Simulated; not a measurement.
Geometry relaxation of Rh

Rh (P6₃/mmc, 2 atoms in the cell), computed with DFT, LDA, plane waves, PAW.

The structure was built on a prototype by a generator; it need not be a known phase. The run did not end well. Figures and captions count atoms from 1; the log counts them from 0 in places.

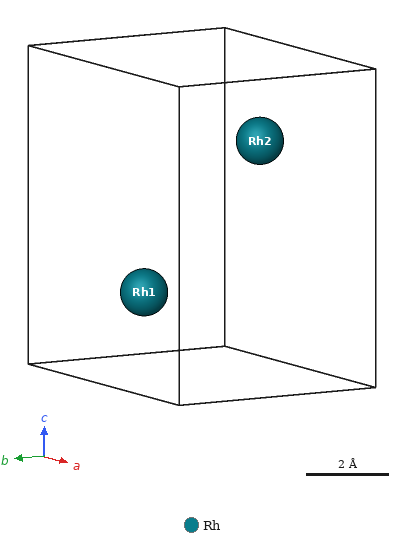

Figure 1. The starting structure (ball-and-stick view of the cell of the calculation, seen at an oblique angle; atoms are numbered from 1 in the order of the input). An atom can appear more than once, as a periodic image.

Input:
```yaml
crystal:
  lattice:
    - [5.02963517, 0.0, 0.0]
    - [-2.51481758, 4.35579183, 0.0]
    - [0.0, 0.0, 8.14800897]
  atoms:
    - { symbol: Rh, position: [0.3333333333, 0.6666666667, 0.25] }
    - { symbol: Rh, position: [0.6666666667, 0.3333333333, 0.75] }
kpoints:
  mp_grid: { grid: [16, 16, 9] }
scf:
  occupations: { method: fermi_dirac, width: 0.08 }
  max_iter: 50
hamiltonian:
  xc: lda
  pseudopotentials: { kind: paw }
output:
  forces: true
  stress: true
relax:
  f_tol: 0.005
  max_steps: 40
  cell: {}
```

Launch command:
```bash
dft run input.yaml --threads 1 --pin off --max-ram 2048MiB --backend cpu --events-out ev --progress --plain --runs-dir out
```

The program's output:
```
The last accepted step is kept in [file] (removed where the run ends without a failure and the disk answers)
Engine: dft, aarch64-unknown-linux-gnu
Pseudopotentials: kind: paw
Pseudopotential: Rh, paw, valence charge 17, recommended cutoff 420 eV (normal), Rh.paw
Functional definition: SPW92
  exchange = slater_x
  correlation = pw_c
Crystal: 2 atoms, lattice volume = 178.507 Å³
Basis set: ecut = 420 eV, 3453 PW (Γ)
Bands: 21, of which v1, the nominal top of the filled ones, is band 17 counted from 1 (16 counted from 0)
Symmetry: 24 space group operations
Space group: P63/mmc (ITA 194), of the structure as read, at distance tolerance 5.6e-5 Å
k-points: 150 of 2304
Non-local potential: Rh, projectors of the file, l = 0: 3, l = 1: 2, l = 2: 2, l = 3: 1
PAW form: soft (Blöchl's): semilocal exchange-correlation on the pseudo side does not see the compensation charge
PAW frozen core: Rh, regenerated for the run's functional, and the local potential with it (the file was generated under x = pbe(κ = 0.804, μ = 0.2195149727645171), c = pbe(β = 0.06672455060314922))
PAW one-centre angular grid: Rh, 590 points (default); XC on 64 Gauss nodes
Initial density: superposition of atomic densities (neutral atoms: chi_scale 0, normalization atom), corrected by the library's trained network
Initial wavefunctions: pseudopotential atomic-orbital guess
Functional: x = slater, c = lda
SCF iter   1: F=—  HF=-12543.185798 eV  |F-HF|=—  |Δ(HF+E_count)|=         —  Δρ=6.12e-3  dr2=1.13e-1  ethr=1.77e-3  ⟨swp⟩=5.3  Hψ=12108  notcnv=0
preconditioner: auto → LDOS  [metal: Δε(μ)=0.007 eV  Ē_g=1.858 eV  σ=0.080 eV  W_gap=0.02  n_scr=22 (ndim 8)  ℏωp=11.8 eV  f_vac=0.461  D(μ)=27.33/eV (n_scr^D=450)  β→1.0]
SCF iter   2: F=—  HF=-12543.171961 eV  |F-HF|=—  |Δ(HF+E_count)|=   1.38e-2  Δρ=2.22e-3  dr2=5.47e-3  ethr=3.33e-4  ⟨swp⟩=2.1  Hψ=5926  notcnv=0
SCF iter   3: F=—  HF=-12543.172293 eV  |F-HF|=—  |Δ(HF+E_count)|=   3.32e-4  Δρ=3.24e-3  dr2=1.08e-2  ethr=1.61e-5  ⟨swp⟩=2.0  Hψ=5906  notcnv=0
SCF iter   4: F=—  HF=-12543.172831 eV  |F-HF|=—  |Δ(HF+E_count)|=   5.37e-4  Δρ=4.99e-3  dr2=1.67e-2  ethr=1.61e-5  ⟨swp⟩=2.5  Hψ=5637  notcnv=0
SCF iter   5: F=—  HF=-12543.171021 eV  |F-HF|=—  |Δ(HF+E_count)|=   1.81e-3  Δρ=9.41e-4  dr2=6.81e-4  ethr=1.61e-5  ⟨swp⟩=1.0  Hψ=3150  notcnv=0
SCF iter   6: F=—  HF=-12543.170959 eV  |F-HF|=—  |Δ(HF+E_count)|=   6.17e-5  Δρ=9.92e-5  dr2=7.38e-6  ethr=2.00e-6  ⟨swp⟩=1.0  Hψ=3150  notcnv=0
SCF iter   7: F=—  HF=-12543.170868 eV  |F-HF|=—  |Δ(HF+E_count)|=   9.05e-5  Δρ=1.35e-5  dr2=1.66e-7  ethr=2.17e-8  ⟨swp⟩=2.2  Hψ=4425  notcnv=0
SCF iter   8: F=—  HF=-12543.170869 eV  |F-HF|=—  |Δ(HF+E_count)|=   2.66e-7  Δρ=2.07e-5  dr2=2.99e-7  ethr=2.94e-10  ⟨swp⟩=4.0  Hψ=10553  notcnv=0
SCF iter   9: F=-12543.170869 eV  HF=-12543.170869 eV  |F-HF|=3.06e-10  |Δ(HF+E_count)|=   2.45e-8  Δρ=4.94e-7  dr2=4.37e-10  ethr=2.94e-10  ⟨swp⟩=3.0  Hψ=10750  notcnv=0
SCF 1 converged in 9 iterations: F = -12543.170869 eV  dr2 = 4.37e-10
  greatest PAW one-centre occupation: 1.000 electrons in one spin orbital (limit 2), on the Rh atom at site 1 (counted from 0), in its partial waves of l = 0
relax step   1: F+E_penalty+E_count = -12543.17086863 eV  Δ(F+E_penalty+E_count) = +0.000e0 eV  max|allowed force component| = 5.421e-19 eV/Å  Δτ_max = 0.0000 Å  P = -2.206 GPa  Ω = 178.507 Å³  (9 SCF iters, dr2 threshold 1.00e-7 eV, accepted)
Crystal: 2 atoms, lattice volume = 164.882 Å³
Basis set: ecut = 420 eV, 3273 PW (Γ)
Initial density: handed on by an earlier stage of this run
Initial wavefunctions: those handed on with the density
iter 1 solved again at ethr=3.57e-5 eV; its pass at ethr=3.10e-3 eV (dr2=1.21e-2 eV) is discarded
SCF iter   1: F=—  HF=-12543.383867 eV  |F-HF|=—  |Δ(HF+E_count)|=         —  Δρ=2.46e-3  dr2=1.56e-2  ethr=3.57e-5  ⟨swp⟩=2.0  Hψ=16672  notcnv=0
eigensolver tolerance schedule calibrated: the retry pair's looser diagonalisation under-reported the residual by θ = 0.22 (0.11/decade); ethr = c·dr2/N_el runs at the constant in force after the calibration composes with the one it found (an armed cap, an earlier calibration), c = 7.6e-2
preconditioner: auto → LDOS  [metal: Δε(μ)=0.016 eV  Ē_g=1.999 eV  σ=0.080 eV  W_gap=0.05  n_scr=22 (ndim 8)  ℏωp=12.3 eV  f_vac=0.409  D(μ)=26.33/eV (n_scr^D=414)  β→1.0]
SCF iter   2: F=—  HF=-12543.381894 eV  |F-HF|=—  |Δ(HF+E_count)|=   1.97e-3  Δρ=1.01e-3  dr2=1.07e-3  ethr=3.50e-5  ⟨swp⟩=2.0  Hψ=4654  notcnv=0
SCF iter   3: F=—  HF=-12543.381750 eV  |F-HF|=—  |Δ(HF+E_count)|=   1.43e-4  Δρ=5.32e-4  dr2=6.38e-4  ethr=2.40e-6  ⟨swp⟩=2.0  Hψ=5906  notcnv=0
SCF iter   4: F=—  HF=-12543.381701 eV  |F-HF|=—  |Δ(HF+E_count)|=   4.96e-5  Δρ=6.21e-4  dr2=3.25e-4  ethr=1.43e-6  ⟨swp⟩=1.0  Hψ=3150  notcnv=0
SCF iter   5: F=—  HF=-12543.381651 eV  |F-HF|=—  |Δ(HF+E_count)|=   5.00e-5  Δρ=7.12e-5  dr2=9.81e-6  ethr=7.29e-7  ⟨swp⟩=1.0  Hψ=3150  notcnv=0
SCF iter   6: F=—  HF=-12543.381569 eV  |F-HF|=—  |Δ(HF+E_count)|=   8.15e-5  Δρ=1.39e-5  dr2=2.40e-7  ethr=2.20e-8  ⟨swp⟩=2.0  Hψ=4307  notcnv=0
SCF iter   7: F=-12543.381569 eV  HF=-12543.381569 eV  |F-HF|=6.22e-8  |Δ(HF+E_count)|=   1.17e-7  Δρ=6.76e-6  dr2=7.86e-8  ethr=4.48e-10  ⟨swp⟩=3.6  Hψ=9478  notcnv=0
SCF 2 converged in 7 iterations: F = -12543.381569 eV  dr2 = 7.86e-8
relax step   2: F+E_penalty+E_count = -12543.38156943 eV  Δ(F+E_penalty+E_count) = -2.107e-1 eV  max|allowed force component| = 8.674e-19 eV/Å  Δτ_max = 0.0000 Å  P = -2.768 GPa  Ω = 164.882 Å³  energy of the carried Pulay correction = +2.703e-4 eV  (7 SCF iters, dr2 threshold 2.00e-7 eV, accepted)
Crystal: 2 atoms, lattice volume = 141.821 Å³
Basis set: ecut = 420 eV, 2779 PW (Γ)
iter 1 solved again at ethr=2.44e-4 eV; its pass at ethr=3.10e-3 eV (dr2=8.30e-2 eV) is discarded
SCF iter   1: F=—  HF=-12543.885667 eV  |F-HF|=—  |Δ(HF+E_count)|=         —  Δρ=6.03e-3  dr2=8.16e-2  ethr=2.44e-4  ⟨swp⟩=1.0  Hψ=18879  notcnv=0
preconditioner: auto → LDOS  [metal: Δε(μ)=0.026 eV  Ē_g=2.151 eV  σ=0.080 eV  W_gap=0.08  n_scr=22 (ndim 8)  ℏωp=13.2 eV  f_vac=0.298  D(μ)=24.88/eV (n_scr^D=402)  β→1.0]
SCF iter   2: F=—  HF=-12543.874833 eV  |F-HF|=—  |Δ(HF+E_count)|=   1.08e-2  Δρ=2.62e-3  dr2=6.09e-3  ethr=2.40e-4  ⟨swp⟩=2.0  Hψ=4652  notcnv=0
SCF iter   3: F=—  HF=-12543.874069 eV  |F-HF|=—  |Δ(HF+E_count)|=   7.64e-4  Δρ=1.84e-3  dr2=3.86e-3  ethr=1.79e-5  ⟨swp⟩=2.0  Hψ=5868  notcnv=0
SCF iter   4: F=—  HF=-12543.874235 eV  |F-HF|=—  |Δ(HF+E_count)|=   1.66e-4  Δρ=3.18e-3  dr2=5.63e-3  ethr=1.14e-5  ⟨swp⟩=1.0  Hψ=3150  notcnv=0
SCF iter   5: F=—  HF=-12543.873557 eV  |F-HF|=—  |Δ(HF+E_count)|=   6.78e-4  Δρ=5.30e-4  dr2=1.87e-4  ethr=1.14e-5  ⟨swp⟩=1.0  Hψ=3150  notcnv=0
SCF iter   6: F=—  HF=-12543.873453 eV  |F-HF|=—  |Δ(HF+E_count)|=   1.03e-4  Δρ=3.28e-5  dr2=7.60e-7  ethr=5.51e-7  ⟨swp⟩=2.0  Hψ=4633  notcnv=0
SCF iter   7: F=-12543.873454 eV  HF=-12543.873454 eV  |F-HF|=5.80e-8  |Δ(HF+E_count)|=   1.52e-7  Δρ=2.00e-5  dr2=1.71e-7  ethr=5.88e-10  ⟨swp⟩=4.0  Hψ=11393  notcnv=0
SCF 3 converged in 7 iterations: F = -12543.873454 eV  dr2 = 1.71e-7
relax step   3: F+E_penalty+E_count = -12543.87345353 eV  Δ(F+E_penalty+E_count) = -4.919e-1 eV  max|allowed force component| = 1.771e-18 eV/Å  Δτ_max = 0.0000 Å  P = -4.177 GPa  Ω = 141.821 Å³  energy of the carried Pulay correction = +7.803e-4 eV  (7 SCF iters, dr2 threshold 2.00e-7 eV, accepted)
Crystal: 2 atoms, lattice volume = 121.022 Å³
Basis set: ecut = 420 eV, 2345 PW (Γ)
iter 1 solved again at ethr=4.00e-4 eV; its pass at ethr=3.10e-3 eV (dr2=1.36e-1 eV) is discarded
SCF iter   1: F=—  HF=-12544.563630 eV  |F-HF|=—  |Δ(HF+E_count)|=         —  Δρ=8.33e-3  dr2=1.34e-1  ethr=4.00e-4  ⟨swp⟩=1.0  Hψ=18814  notcnv=0
preconditioner: auto → LDOS  [metal: Δε(μ)=0.000 eV  Ē_g=2.177 eV  σ=0.080 eV  W_gap=0.00  n_scr=22 (ndim 8)  ℏωp=14.3 eV  f_vac=0.170  D(μ)=22.71/eV (n_scr^D=390)  β→1.0]
SCF iter   2: F=—  HF=-12544.544123 eV  |F-HF|=—  |Δ(HF+E_count)|=   1.95e-2  Δρ=3.72e-3  dr2=1.04e-2  ethr=3.95e-4  ⟨swp⟩=2.0  Hψ=4861  notcnv=0
SCF iter   3: F=—  HF=-12544.542959 eV  |F-HF|=—  |Δ(HF+E_count)|=   1.16e-3  Δρ=2.39e-3  dr2=5.64e-3  ethr=3.05e-5  ⟨swp⟩=2.0  Hψ=6150  notcnv=0
SCF iter   4: F=—  HF=-12544.542995 eV  |F-HF|=—  |Δ(HF+E_count)|=   3.57e-5  Δρ=3.68e-3  dr2=6.48e-3  ethr=1.66e-5  ⟨swp⟩=1.0  Hψ=3182  notcnv=0
SCF iter   5: F=—  HF=-12544.542162 eV  |F-HF|=—  |Δ(HF+E_count)|=   8.33e-4  Δρ=5.84e-4  dr2=1.99e-4  ethr=1.66e-5  ⟨swp⟩=1.0  Hψ=3150  notcnv=0
SCF iter   6: F=—  HF=-12544.542058 eV  |F-HF|=—  |Δ(HF+E_count)|=   1.04e-4  Δρ=3.26e-5  dr2=6.59e-7  ethr=5.86e-7  ⟨swp⟩=2.1  Hψ=4628  notcnv=0
SCF iter   7: F=—  HF=-12544.542058 eV  |F-HF|=—  |Δ(HF+E_count)|=   2.17e-7  Δρ=2.49e-5  dr2=2.29e-7  ethr=5.88e-10  ⟨swp⟩=4.1  Hψ=11690  notcnv=0
SCF iter   8: F=-12544.542058 eV  HF=-12544.542058 eV  |F-HF|=7.33e-9  |Δ(HF+E_count)|=   8.94e-9  Δρ=6.05e-6  dr2=1.49e-8  ethr=5.88e-10  ⟨swp⟩=3.0  Hψ=9283  notcnv=0
SCF 4 converged in 8 iterations: F = -12544.542058 eV  dr2 = 1.49e-8
relax step   4: F+E_penalty+E_count = -12544.54205774 eV  Δ(F+E_penalty+E_count) = -6.686e-1 eV  max|allowed force component| = 5.782e-18 eV/Å  Δτ_max = 0.0000 Å  P = -6.293 GPa  Ω = 121.022 Å³  energy of the carried Pulay correction = +1.308e-3 eV  (8 SCF iters, dr2 threshold 2.00e-7 eV, accepted)
Crystal: 2 atoms, lattice volume = 102.420 Å³
Basis set: ecut = 420 eV, 1985 PW (Γ)
iter 1 solved again at ethr=6.04e-4 eV; its pass at ethr=3.10e-3 eV (dr2=2.05e-1 eV) is discarded
SCF iter   1: F=—  HF=-12545.476240 eV  |F-HF|=—  |Δ(HF+E_count)|=         —  Δρ=1.12e-2  dr2=2.04e-1  ethr=6.04e-4  ⟨swp⟩=1.0  Hψ=18827  notcnv=0
preconditioner: auto → LDOS  [metal: Δε(μ)=0.001 eV  Ē_g=2.063 eV  σ=0.080 eV  W_gap=0.00  n_scr=22 (ndim 8)  ℏωp=15.6 eV  f_vac=0.079  D(μ)=19.98/eV (n_scr^D=372)  β→1.0]
SCF iter   2: F=—  HF=-12545.443996 eV  |F-HF|=—  |Δ(HF+E_count)|=   3.22e-2  Δρ=4.93e-3  dr2=1.47e-2  ethr=5.99e-4  ⟨swp⟩=2.0  Hψ=5036  notcnv=0
SCF iter   3: F=—  HF=-12545.442534 eV  |F-HF|=—  |Δ(HF+E_count)|=   1.46e-3  Δρ=3.39e-3  dr2=7.94e-3  ethr=4.33e-5  ⟨swp⟩=2.0  Hψ=6334  notcnv=0
SCF iter   4: F=—  HF=-12545.442337 eV  |F-HF|=—  |Δ(HF+E_count)|=   1.97e-4  Δρ=4.16e-3  dr2=7.11e-3  ethr=2.34e-5  ⟨swp⟩=1.0  Hψ=3150  notcnv=0
SCF iter   5: F=—  HF=-12545.441324 eV  |F-HF|=—  |Δ(HF+E_count)|=   1.01e-3  Δρ=7.69e-4  dr2=2.81e-4  ethr=2.09e-5  ⟨swp⟩=1.0  Hψ=3158  notcnv=0
SCF iter   6: F=—  HF=-12545.441302 eV  |F-HF|=—  |Δ(HF+E_count)|=   2.16e-5  Δρ=4.02e-5  dr2=5.80e-7  ethr=8.26e-7  ⟨swp⟩=2.1  Hψ=4590  notcnv=0
SCF iter   7: F=—  HF=-12545.441218 eV  |F-HF|=—  |Δ(HF+E_count)|=   8.39e-5  Δρ=2.67e-5  dr2=2.08e-7  ethr=5.88e-10  ⟨swp⟩=4.1  Hψ=11731  notcnv=0
```

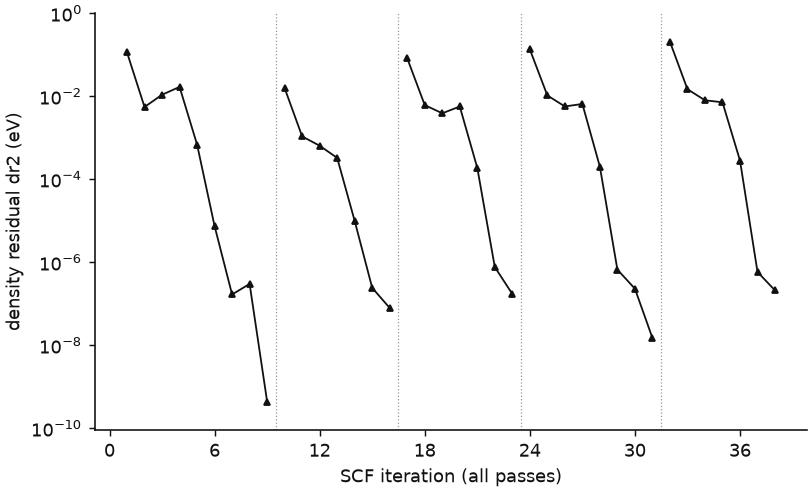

Figure 2. Convergence of the self-consistent field: density residual dr2 against the SCF iteration. Dotted lines part the SCF passes that the log prints in full.

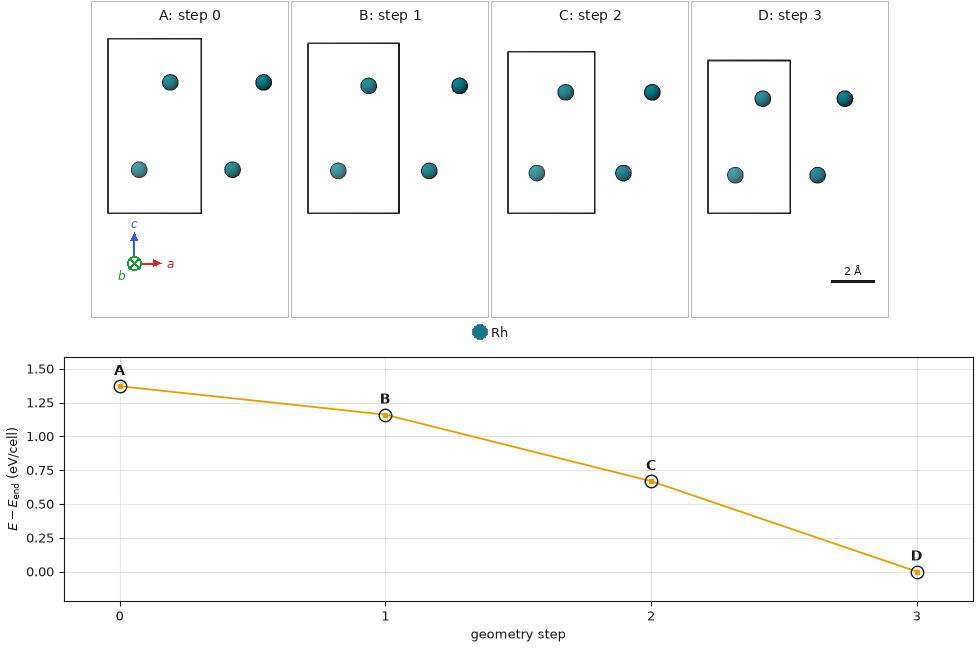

Figure 3. Frames of the relaxation (ball-and-stick view of the cell of the calculation, repeated 2 × 1 × 1, along the b axis) above the curves, on which the letters mark them (the first geometry is step 0 here and step 1 in the log).

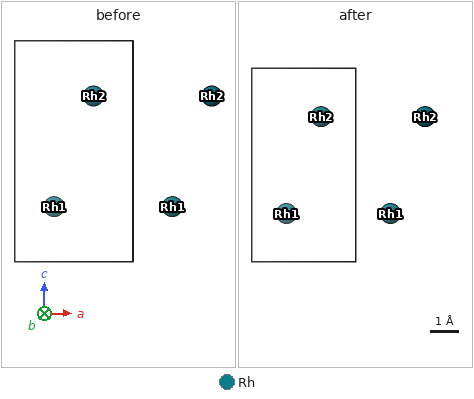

Figure 4. Before (left) and after (right) the relaxation, at one scale (ball-and-stick view of the cell of the calculation, repeated 2 × 1 × 1, along the b axis). The run was cut off at its time limit before the relaxation converged, so the last structure is only a point on the way. After 3 geometry steps the energy has fallen by 1.371 eV per cell of the calculation. All forces vanish by symmetry, so only the cell relaxes. The pressure goes from −2.21 to −6.29 GPa. No atom moves by more than 0.005 Å relative to the cell. Cell: a = b 5.030 → 4.425 Å (−12.0 %), c 8.148 → 7.136 Å (−12.4 %). Volume −32.2 %. The space group stays P6_3/mmc (No. 194). (Atoms are counted from 1 in the order of the input.)

Trajectory as extended XYZ (Å, eV, eV/Å), 4 frames, from step=1 to step=4:
```
2
Lattice="5.0296 0.0000 0.0000 -2.5148 4.3558 0.0000 0.0000 0.0000 8.1480" Properties=species:S:1:pos:R:3:forces:R:3 step=1 energy=-12543.17087 pressure_GPa=-2.21
Rh    0.0000    2.9039    2.0370    0.0000   0.0000   0.0000
Rh    2.5148    1.4519    6.1110    0.0000   0.0000   0.0000
2
Lattice="4.8999 0.0000 0.0000 -2.4500 4.2435 0.0000 0.0000 0.0000 7.9299" Properties=species:S:1:pos:R:3:forces:R:3 step=2 energy=-12543.38157 pressure_GPa=-2.77
Rh    0.0000    2.8290    1.9825    0.0000   0.0000   0.0000
Rh    2.4500    1.4145    5.9474    0.0000   0.0000   0.0000
2
Lattice="4.6626 0.0000 0.0000 -2.3313 4.0379 0.0000 0.0000 0.0000 7.5328" Properties=species:S:1:pos:R:3:forces:R:3 step=3 energy=-12543.87345 pressure_GPa=-4.18
Rh    0.0000    2.6919    1.8832    0.0000   0.0000   0.0000
Rh    2.3313    1.3460    5.6496    0.0000   0.0000   0.0000
2
Lattice="4.4254 0.0000 0.0000 -2.2127 3.8325 0.0000 0.0000 0.0000 7.1356" Properties=species:S:1:pos:R:3:forces:R:3 step=4 energy=-12544.54206 pressure_GPa=-6.29
Rh    0.0000    2.5550    1.7839    0.0000   0.0000   0.0000
Rh    2.2127    1.2775    5.3517    0.0000   0.0000   0.0000
```

Outcome:

- outcome: stopped at the time limit
- space group (tolerance 0.01 Å): P6₃/mmc (194)
- final cell: a = 4.425 Å, b = 4.425 Å, c = 7.136 Å, α = 90.00°, β = 90.00°, γ = 120.00°
- hardware: 1 thread of Arm Neoverse V1, 112 GiB of memory available, shared host
- wall time: 2 min
- peak memory: 0.67 GiB

What went wrong:

This input holds a deliberate fault: a lattice typed in bohr (`crystal.lattice`). Numbers in bohr are read as ångström, so the cell is 1.89 times too large and the atoms hardly bond. The run was cut off by its time limit, so the output is incomplete.
